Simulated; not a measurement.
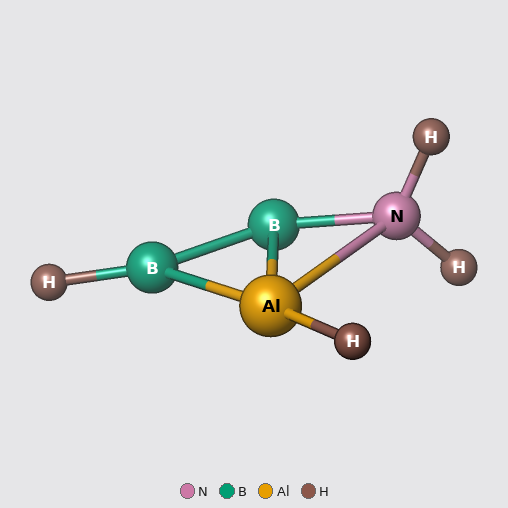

The computed structure is the end point of a PBE0-D4/def2-TZVP optimisation. No frequency run is at hand to confirm it as a minimum. Properties computed with RKS PBE0-D4/def2-TZVPP.

### What is the dispersion correction?

−11.8 kJ/mol.

### What is the HOMO energy (Kohn–Sham orbital)?

−5.60 eV.

### What is the LUMO energy (Kohn–Sham orbital)?

−1.15 eV.

Time and hardware: the PBE0-D4/def2-TZVPP run behind this (8 atoms in its input) took 3 s (wall time) on 2 threads of Arm Neoverse V2. The host was shared, so the time is rough. The program was a development build.
